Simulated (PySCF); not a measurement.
**C4H7GeP: NMR shielding calculation**

System: C4H7GeP, SMILES [PH2][GeH]1[CH]=CC=[CH]1.
Method: GIAO PBE0/pcSseg-1 NMR shielding, non-relativistic, gas phase (PySCF 2.14.0).

The geometry comes from this level: GFN2-xTB. It belongs to a series of runs on one base structure; here: PBE0/pcSseg-1; level_shift 0.2; conv 1e-06. Figures and captions count atoms from 1; the log counts them from 0 in places.

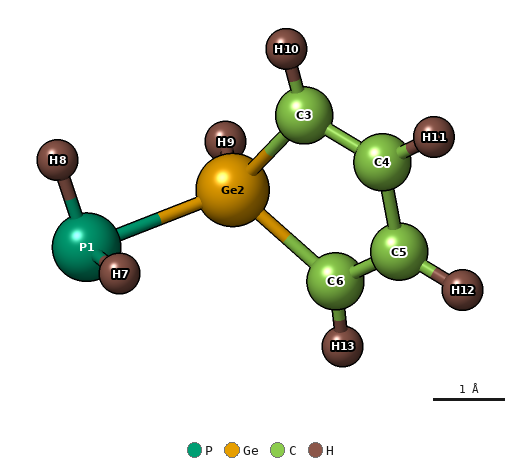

**Figure 1.** The structure (ball-and-stick view, seen at a tilt; atoms are numbered from 1 in the order of the input). Sticks mark near contacts. Bond lengths as drawn: C–C 1.34 to 1.46 Å, C–Ge 1.96 to 1.97 Å, C–H 1.08 Å, Ge–H 1.52 Å, Ge–P 2.32 Å and H–P 1.39 Å.

Results in brief:

| quantity | value |
| --- | --- |
| outcome | converged |
| total energy | −2574.115128 hartree |
| HOMO | −6.77 eV |
| LUMO | −1.54 eV |
| dipole moment | 1.01 D |
| isotropic shielding, P | 620.7 ppm |
| isotropic shielding, Ge | 1420.1 ppm |
| isotropic shielding, C | 35.8 to 47.9 ppm |
| isotropic shielding, H | 24.5 to 30.6 ppm |
| hardware | 1 CPU thread, shared host |
| wall time | 22 s |
| peak memory | 0.85 GiB |

Notes:

Settings chosen away from the usual ones: PBE0/pcSseg-1; level_shift 0.2; conv 1e-06. Spin–orbit coupling is left out, which matters for the heavy atoms.

Input:
```
{"job": {"kind": "nmr", "xc": "PBE0", "basis": "pcSseg-1", "pop": true, "scf": {"level_shift": 0.2, "conv": 1e-06}}, "charge": 0, "multiplicity": 1}
P      2.803449     0.070722    -0.585781
Ge     0.566508    -0.485603    -0.828528
C     -0.442975    -1.054096     0.761067
C     -1.401089    -0.154378     0.997173
C     -1.522887     0.970064     0.078025
C     -0.669914     1.031746    -0.948294
H      2.545164     0.779999     0.579870
H      3.079031    -1.095251     0.117714
H      0.406152    -1.454787    -1.987001
H     -0.283950    -1.915161     1.387853
H     -2.093287    -0.222979     1.826079
H     -2.298592     1.702793     0.257339
H     -0.691998     1.827418    -1.673245
```

The first line tells a small driver script what to run in PySCF; the rest is the geometry in Å.

Command:
```bash
OMP_NUM_THREADS=1 python <driver script> task.json out
```

Log:
```
final grid: 107400 points
cycle   1  E = -2574.0504235785  dE =  3.381e-02  |g| = 8.287e-01  |ddm| = 3.455e+00
cycle   2  E = -2574.0745420244  dE = -2.412e-02  |g| = 6.963e-01  |ddm| = 7.564e-01
cycle   3  E = -2574.1140194673  dE = -3.948e-02  |g| = 5.902e-02  |ddm| = 3.251e-01
cycle   4  E = -2574.1149178051  dE = -8.983e-04  |g| = 2.861e-02  |ddm| = 9.219e-02
cycle   5  E = -2574.1151126952  dE = -1.949e-04  |g| = 6.195e-03  |ddm| = 2.360e-02
cycle   6  E = -2574.1151258978  dE = -1.320e-05  |g| = 2.113e-03  |ddm| = 1.008e-02
cycle   7  E = -2574.1151274268  dE = -1.529e-06  |g| = 6.542e-04  |ddm| = 3.268e-03
cycle   8  E = -2574.1151276329  dE = -2.061e-07  |g| = 2.551e-04  |ddm| = 1.367e-03
level shift removed, Fock matrix diagonalised once more
converged SCF energy = -2574.1151276329

GIAO shielding tensors (ppm)
atom      isotropic    diamagn.    paramagn.     s11        s22        s33       span
  0 P      620.734     965.992    -345.257    557.872    613.744    690.587    132.716
  1 Ge    1420.060    2755.611   -1335.551   1290.820   1435.913   1533.448    242.628
  2 C       43.834     259.367    -215.533    -61.410     29.732    163.180    224.590
  3 C       36.837     254.945    -218.108    -77.909     46.029    142.391    220.300
  4 C       35.756     254.831    -219.075    -79.779     44.985    142.063    221.842
  5 C       47.920     258.847    -210.927    -55.733     32.919    166.573    222.305
  6 H       30.556      29.592       0.964     24.547     28.462     38.660     14.113
  7 H       30.253      29.366       0.887     24.337     27.437     38.984     14.647
  8 H       26.570      28.661      -2.091     20.204     20.812     38.694     18.491
  9 H       25.105      32.277      -7.172     23.166     24.322     27.829      4.663
 10 H       24.565      30.936      -6.371     22.439     23.036     28.220      5.782
 11 H       24.547      30.663      -6.116     22.383     23.039     28.219      5.835
 12 H       25.204      31.657      -6.453     23.661     24.073     27.878      4.218
```

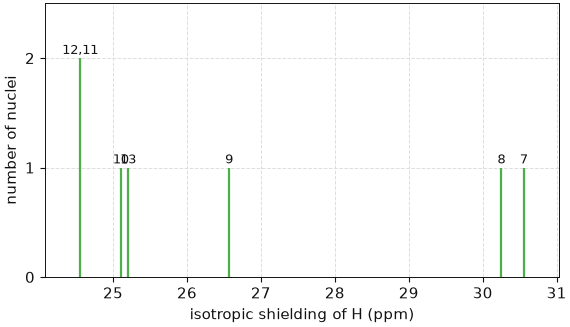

**Figure 2.** Isotropic shieldings of the hydrogen nuclei in this fixed geometry, labelled by atom number; shielding grows to the right, so chemical shift grows to the left. The least shielded is H12 (24.5 ppm), the most shielded H7 (30.6 ppm).

Hardware: one thread of Arm Neoverse V1. The machine was shared with other jobs.
